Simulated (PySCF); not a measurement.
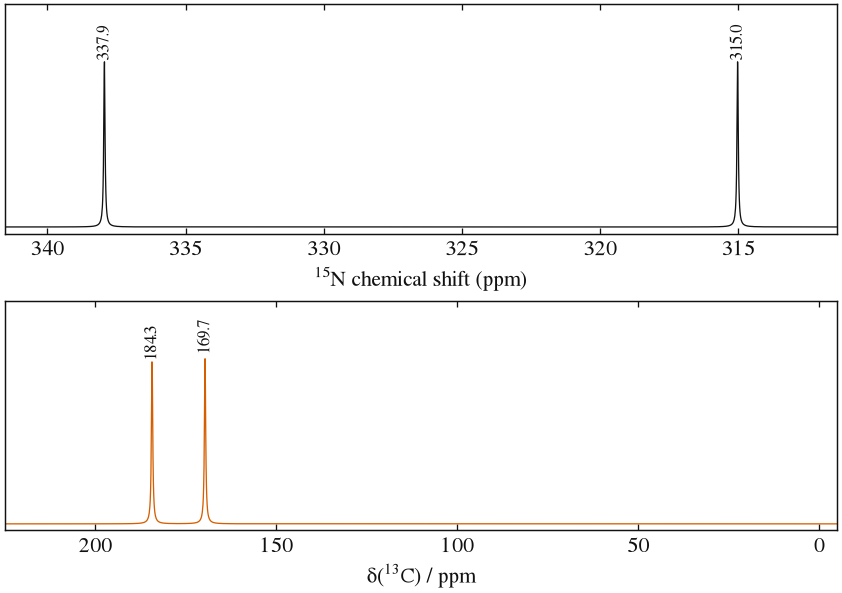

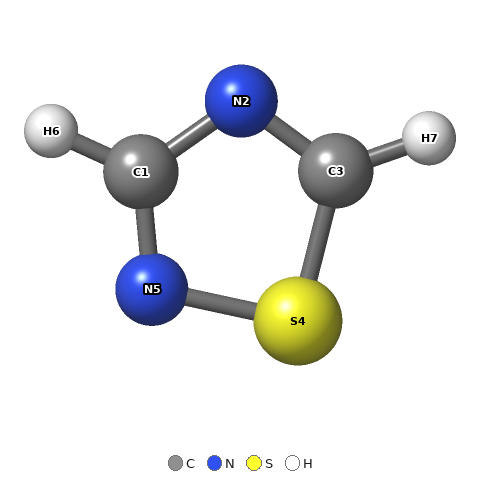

Spectrum and numbered structure of C₂H₂N₂S (1,2,4-thiadiazole), SMILES c1ncsn1. GIAO shifts, PBE0/pcSseg-1 (IEF-PCM methanol) with PySCF, at a PBE0-D3(BJ)/def2-SVP geometry (no frequency check), against NH₃ for ¹⁵N and TMS for ¹³C computed at the same level (¹⁵N: a single molecule, while the usual scales start at liquid NH₃ or nitromethane; multiply bonded nitrogen can come out tens of ppm too deshielded). fully decoupled, line heights follow the number of nuclei, widths are arbitrary (no quadrupolar broadening); values of one conformer, averaged over methyl-type rotors and exact or near symmetry.

**Assign the ¹⁵N signals to the numbered atoms.**

```csv
δ (ppm),nuclei,atoms
337.9,1,N2
315.0,1,N5
```

**Which atoms give which ¹³C line?**

```
δ (ppm)  nuclei  atoms
  184.3       1     C3
  169.7       1     C1
```

The PBE0/pcSseg-1 NMR shielding run behind this (7 atoms in its input) took 8.7 s of wall time on one thread of Arm Neoverse N1, with a peak memory of 0.51 GiB. The host was shared with other jobs, which can slow a run.
